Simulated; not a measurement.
# LaTe: relaxing cell and atoms and phonons, part 2 of 4

The task, for LaTe: 4 runs in a chain (relaxing cell and atoms and phonons).

DFT PBEsol, scalar-relativistic, plane waves, PAW. The steps go on from the part before.

**3. Phonons**

It takes the final geometry of step 2.

input.yaml reads:

```yaml
crystal:
  lattice:
    - [0.0, 3.1306026875, 3.1306026875]
    - [3.1306026875, 0.0, 3.1306026875]
    - [3.1306026875, 3.1306026875, 0.0]
  atoms:
    - { symbol: La, position: [0.0, 0.0, 0.0] }
    - { symbol: Te, position: [0.5, 0.5, 0.5] }
scf:
  occupations: { method: fermi_dirac, width: 0.1 }
output:
  eigenvalues: true
hamiltonian:
  xc: pbesol
phonons:
  method: dfpt
  qmesh: [4, 4, 4]
  temperatures: { t_max: 600, t_step: 100 }
  qpath:
    path:
      - [[0.0, 0.0, 0.0], [0.5, 0.0, 0.5], [0.625, 0.25, 0.625]]
      - [[0.375, 0.375, 0.75], [0.0, 0.0, 0.0], [0.5, 0.5, 0.5], [0.5, 0.25, 0.75], [0.5, 0.0, 0.5]]
    npoints: 8
kpoints:
  mp_grid: { grid: [12, 12, 12] }
```

Run with:

```sh
$ dft run input.yaml --threads 4 --pin off --max-ram 8192MiB --backend cpu --events-out ev --progress --plain --runs-dir out
```

Output:

```text
Warning: RAYON_NUM_THREADS=4 ignored (pool sized by the plan → 4); use --threads N
Engine: dft, x86_64-unknown-linux-gnu
Pseudopotentials: kind: paw
Pseudopotential: La, paw, valence charge 11, recommended cutoff 420 eV (normal), La.paw
Pseudopotential: Te, paw, valence charge 16, recommended cutoff 420 eV (normal), Te.paw
Functional definition: PBEsol
  exchange = pbesol_x
  correlation = pbesol_c
Crystal: 2 atoms, lattice volume = 61.364 Å³
Basis set: ecut = 420 eV, 1243 PW (Γ), exchange–correlation on 60×60×60 points (8 copies of the dense FFT grid, shifted against one another)
Bands: 18, of which v1, the nominal top of the filled ones, is band 14 counted from 1 (13 counted from 0)
Symmetry: 48 space group operations
k-points: 72 of 1728
Non-local potential: La, projectors of the file, l = 0: 3, l = 1: 2, l = 2: 2, l = 3: 3
Non-local potential: Te, projectors of the file, l = 0: 2, l = 1: 2, l = 2: 2, l = 3: 2
PAW form: soft (Blöchl's): semilocal exchange-correlation on the pseudo side does not see the compensation charge
PAW frozen core: La, regenerated for the run's functional, and the local potential with it (the file was generated under x = pbe(κ = 0.804, μ = 0.2195149727645171), c = pbe(β = 0.06672455060314922))
PAW frozen core: Te, regenerated for the run's functional, and the local potential with it (the file was generated under x = pbe(κ = 0.804, μ = 0.2195149727645171), c = pbe(β = 0.06672455060314922))
PAW one-centre angular grid: La, 590 points (default); XC on 64 Gauss nodes
PAW one-centre angular grid: Te, 590 points (default); XC on 64 Gauss nodes
Initial density: superposition of atomic densities (neutral atoms: chi_scale 0, normalization atom), corrected by the library's trained network
Initial wavefunctions: pseudopotential atomic-orbital guess
Functional: x = pbesol(κ = 0.804, μ = 0.12345679012345678), c = pbesol(β = 0.046)
SCF iter   1: F=—  HF=-13065.969115 eV  |F-HF|=—  |Δ(HF+E_count)|=         —  Δρ=2.10e-3  dr2=3.74e-3  ethr=1.77e-3  ⟨swp⟩=5.6  Hψ=12892  notcnv=0
automatic band count: the SCF goes on with 22 bands, as 18 were too few: the levels above may hold too much charge
preconditioner: auto → Kerker (q_TF=auto, 2.379 Å⁻¹)  [metal: Δε(μ)=0.052 eV  Ē_g=11.560 eV  σ=0.100 eV  W_gap=0.13  n_scr=14 (ndim 8)  ℏωp=18.4 eV  f_vac=0.000  D(μ)=1.16/eV (n_scr^D=8)]
SCF iter   2: F=—  HF=-13065.966815 eV  |F-HF|=—  |Δ(HF+E_count)|=   2.30e-3  Δρ=1.29e-3  dr2=1.46e-3  ethr=1.39e-5  ⟨swp⟩=2.0  Hψ=2954  notcnv=0
SCF iter   3: F=—  HF=-13065.966512 eV  |F-HF|=—  |Δ(HF+E_count)|=   3.03e-4  Δρ=3.75e-4  dr2=8.23e-5  ethr=5.42e-6  ⟨swp⟩=2.0  Hψ=2566  notcnv=0
SCF iter   4: F=—  HF=-13065.966470 eV  |F-HF|=—  |Δ(HF+E_count)|=   4.15e-5  Δρ=1.71e-4  dr2=3.25e-5  ethr=3.05e-7  ⟨swp⟩=2.0  Hψ=2519  notcnv=0
SCF iter   5: F=—  HF=-13065.966464 eV  |F-HF|=—  |Δ(HF+E_count)|=   6.58e-6  Δρ=4.56e-5  dr2=1.08e-6  ethr=1.20e-7  ⟨swp⟩=2.0  Hψ=1877  notcnv=0
SCF iter   6: F=—  HF=-13065.966463 eV  |F-HF|=—  |Δ(HF+E_count)|=   8.07e-7  Δρ=1.57e-5  dr2=1.78e-7  ethr=4.01e-9  ⟨swp⟩=2.0  Hψ=2588  notcnv=0
SCF iter   7: F=—  HF=-13065.966463 eV  |F-HF|=—  |Δ(HF+E_count)|=   1.69e-8  Δρ=3.22e-6  dr2=5.91e-9  ethr=6.59e-10  ⟨swp⟩=3.0  Hψ=2636  notcnv=0
SCF iter   8: F=—  HF=-13065.966463 eV  |F-HF|=—  |Δ(HF+E_count)|=  3.93e-10  Δρ=3.61e-7  dr2=5.72e-11  ethr=2.19e-11  ⟨swp⟩=3.0  Hψ=2720  notcnv=0
SCF iter   9: F=-13065.966463 eV  HF=-13065.966463 eV  |F-HF|=0.00e0  |Δ(HF+E_count)|=  2.18e-11  Δρ=6.97e-8  dr2=2.20e-12  ethr=1.00e-12  ⟨swp⟩=6.1  Hψ=6372  notcnv=0
SCF 1 converged in 9 iterations: F = -13065.966463 eV  dr2 = 2.20e-12
phonons: the bands overlap, so this run is a metal and interpolates without the dipole-dipole term. If the crystal is really an insulator or semiconductor, its LO-TO splitting is missing
NSCF: frozen V_eff on 72 k-points
WARN: eigensolver did not converge in 2 slots of this pass, the one above among them; of largest residual over every band (k=61): 1 band(s) unlocked (lowest unlocked band 21, counted from 0; max residual 4.30e-5 eV among the unlocked bands, 4.30e-5 eV over every band); of lowest unlocked band (k=30): band 21
NSCF: frozen V_eff on 163 k-points
DFPT response loops at q = (0, 0, 0) (fractional): preconditioner auto → Kerker (q_TF=auto, 2.379 Å⁻¹) (partly filled bands, converged f_vac=0.000); β = 1.00, the filter's whole step (`scf.mixing.beta` (0.50) is not read by the response loops under this deck's `scf.mixing.preconditioner`; to damp them name `kerker` or `kerker_dos`, under which they read `scf.mixing.beta`, and type it under 1.00, their step now; both keys bind the ground state too); Broyden in place of MSR1
NSCF: frozen V_eff on 1872 k-points
DFPT response loops at q = (0, 0, 0.25) (fractional): mixed as the last ones told, above
NSCF: frozen V_eff on 952 k-points
DFPT response loops at q = (0, 0, -0.5) (fractional): mixed as the last ones told, above
NSCF: frozen V_eff on 1020 k-points
DFPT response loops at q = (0, 0.25, 0.25) (fractional): mixed as the last ones told, above
NSCF: frozen V_eff on 3456 k-points
DFPT response loops at q = (0, 0.25, -0.5) (fractional): mixed as the last ones told, above
NSCF: frozen V_eff on 1872 k-points
DFPT response loops at q = (0, 0.25, -0.25) (fractional): mixed as the last ones told, above
NSCF: frozen V_eff on 560 k-points
DFPT response loops at q = (0, -0.5, -0.5) (fractional): mixed as the last ones told, above
NSCF: frozen V_eff on 1020 k-points
DFPT response loops at q = (0.25, -0.5, -0.25) (fractional): mixed as the last ones told, above
SCF converged after 9 iterations
Free energy (F): -13065.966463 eV
Harris-Foulkes:  -13065.966463 eV  (|F-HF|=0.00e0)
Internal energy: -13065.926994 eV  (E = F + TS)
E sigma→0 (E₀):  -13065.946728 eV
Entropy (-TS):   -0.039469 eV (-19.735 meV/atom)
Fermi energy:    12.474336 eV
--- Per-component energies (eV) ---
  E_band       = -250.973618
  E_kinetic    = 376.860209
  E_local      = -1536.449118  (includes V_loc(G=0)·N_el)
  E_nonlocal   = -208.808566
  E_hartree    = 909.578650
  E_xc         = -263.724555
  E_vxc        = -254.154769  (∫ρ·V_xc dr)
  E_paw        = -9915.226988  (= ΣΔE_a)
  E_vpaw       = -447.578541  (= ΣTr[D̂ρ^β])
  E_aug_tail   = -0.000190  (compensation charges beyond the density's cutoff)
  E_ewald      = -2428.700759
  E_core_change = 0.544325  (= ΣΔE_core)
  E_smearing   = -0.039469  (= −TS)
  E_closure    = 0.000000  (closes the sum)
  Σ components = -13065.966463   (vs F -13065.966463, Δ=0.00e0)
--- Band table (eV; the first three rows and the last of 72) ---
  k-point 0: bands = ["-24.8716", "-24.8716", "-24.8427", "-24.8427", "-24.8427", "-20.6465", "-4.3169", "-4.3169", "-4.3169", "-0.0038", "10.2593", "10.2593", "10.2593", "12.4441", "12.4441", "12.4441", "13.2263", "13.2263", "13.7216", "14.2970", "14.2970", "14.2970"]
  k-point 1: bands = ["-24.8716", "-24.8716", "-24.8427", "-24.8426", "-24.8426", "-20.6441", "-4.3731", "-4.3177", "-4.3177", "0.0930", "9.9035", "10.0454", "10.0454", "12.4714", "12.5443", "12.5443", "13.4383", "13.4383", "13.8167", "14.2981", "14.3071", "14.3071"]
  k-point 2: bands = ["-24.8716", "-24.8716", "-24.8426", "-24.8425", "-24.8425", "-20.6376", "-4.5172", "-4.3199", "-4.3199", "0.3532", "9.1468", "9.5927", "9.5927", "12.5221", "12.8018", "12.8018", "13.8068", "13.8068", "13.9965", "14.3012", "14.3405", "14.3405"]
  k-point 71: bands = ["-24.8754", "-24.8715", "-24.8421", "-24.8421", "-24.8411", "-20.5929", "-4.6049", "-4.6049", "-4.5614", "0.7610", "8.3621", "9.0320", "9.0320", "13.0180", "13.0180", "14.0453", "14.0453", "14.1011", "14.1987", "14.2564", "14.8546", "14.8546"]
--- Phonons (Γ-DFPT): 2 representative perturbations + reference (Σ response iterations 6) ---
  ASR residual: 1.081e-4 → 0.000e0 eV/Å²; symmetrization residual: 1.597e-6 eV/Å²
  ASR residual per site (eV/Å²): 1.08e-4 7.55e-5
  Γ frequencies (cm⁻¹): 0.00 0.00 0.00 173.64 173.64 173.64
--- Phonons (arbitrary-q DFPT): 8 irreducible q on the 4×4×4 mesh ---
  q = [0.0000, 0.0000, 0.0000] (star 1, of the zone-centre solve; hermiticity 4.33e-7, symmetrization 1.99e-11): -0.00 0.00 0.00 173.64 173.64 173.64
  q = [0.0000, 0.0000, 0.2500] (star 8, 2 solved perturbations on 936 of 1728 k-point pairs; hermiticity 3.13e-7, symmetrization 1.50e-12): 66.73 66.73 75.67 159.97 160.69 160.69
  q = [0.0000, 0.0000, -0.5000] (star 4, 2 solved perturbations on 476 of 1728 k-point pairs; hermiticity 1.02e-13, symmetrization 3.10e-12): 106.00 112.80 112.80 129.44 129.44 135.05
  q = [0.0000, 0.2500, 0.2500] (star 6, 4 solved perturbations in 1608 linear systems a pass and spin channel, the states on 510 of 1728 k-point pairs; hermiticity 1.61e-6, symmetrization 4.95e-13): 28.11 28.11 110.45 133.77 170.85 170.85
  q = [0.0000, 0.2500, -0.5000] (star 24, 4 solved perturbations in 5328 linear systems a pass and spin channel, the states on 1728 of 1728 k-point pairs; hermiticity 1.27e-6, symmetrization 1.82e-12): 68.62 74.67 75.94 155.80 157.02 157.54
  q = [0.0000, 0.2500, -0.2500] (star 12, 4 solved perturbations in 2892 linear systems a pass and spin channel, the states on 936 of 1728 k-point pairs; hermiticity 3.03e-6, symmetrization 8.56e-12): 35.85 110.52 110.68 131.54 133.87 168.12
  q = [0.0000, -0.5000, -0.5000] (star 3, 4 solved perturbations in 886 linear systems a pass and spin channel, the states on 280 of 1728 k-point pairs; hermiticity 1.50e-6, symmetrization 8.50e-13): 42.52 44.51 44.51 167.26 168.22 168.22
  q = [0.2500, -0.5000, -0.2500] (star 6, 4 solved perturbations in 1544 linear systems a pass and spin channel, the states on 510 of 1728 k-point pairs; hermiticity 4.54e-7, symmetrization 2.07e-12): 44.79 44.79 107.29 132.32 166.91 166.91
  sum rule: each row above includes the acoustic sum rule's correction from the zone centre's row sums; it moved no ω² by more than (0.46 cm⁻¹)²
  mesh force constants: q→R imaginary residual 6.39e-18; ASR residual 1.081e-4 → 0.000e0 eV/Å²; symmetrization residual 7.994e-15 eV/Å²
  interpolated dispersion: 50 rows × 6 modes
  density of states and harmonic sums: on the 20×20×20 q-mesh, interpolated from the force constants of a 4×4×4 supercell (no non-analytic term)
  largest difference from the sums on the solved wave vectors: F 6.24e-3 eV, S 1.44e-5 and C_V 4.01e-6 eV/K
  zero-point energy: 0.042230 eV/cell   skipped modes (ω ≤ 0): 3   left out of the sums: 6.25e-5 of the cell's modes: C_V's classical limit lies that fraction below 3 k_B per atom; for a crystal, a wire or a layer, F and S can be off by more, and a phonons.interpolated_qmesh denser along its periods is the remedy for the sampling
```

It took 4.6 min on 4 threads of Intel Xeon 6975P-C (Granite Rapids), shared host; peak memory 5.4 GiB.

From phbands.tsv, interpolated from the 4×4×4 mesh, the frequencies at the labelled points (cm⁻¹; i: imaginary):

```
point              frequencies
    X     42 44 44 167 168 168
    U     37 76 76 156 157 166
    K     37 76 76 156 157 166
    L  106 113 113 129 129 135
    W    45 45 107 132 167 167
```

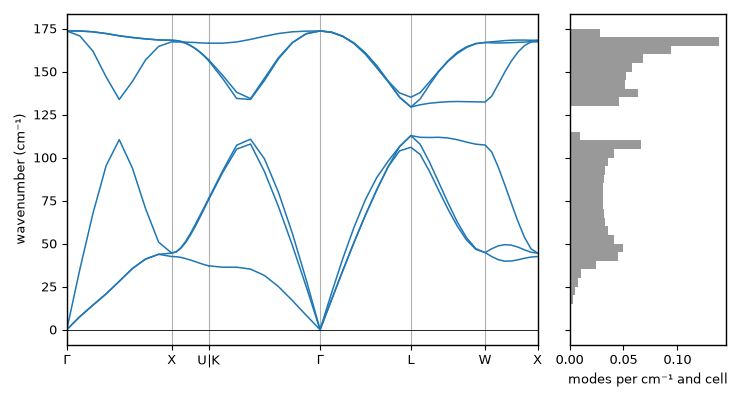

Phonon dispersion and density of states; imaginary frequencies are drawn below zero.

Harmonic thermodynamics from phthermo.tsv, per atom:

| T (K) | F_vib (meV) | S (k_B) | C_V (k_B) |
| --- | --- | --- | --- |
| 0 | 21.1 | 0.00 | 0.00 |
| 100 | 13.1 | 2.20 | 2.37 |
| 200 | -14.4 | 4.02 | 2.82 |
| 300 | -54.4 | 5.19 | 2.92 |
| 400 | -102.9 | 6.03 | 2.95 |
| 500 | -157.8 | 6.69 | 2.97 |
| 600 | -217.9 | 7.24 | 2.98 |

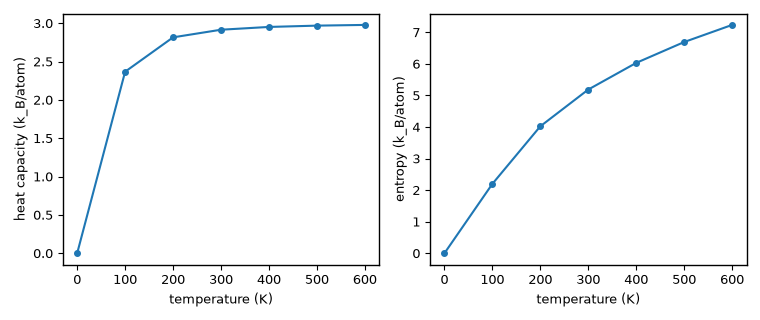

Harmonic heat capacity and entropy; the classical limit of the heat capacity is 3 k_B.

(Part 2 of 4 ends here.)
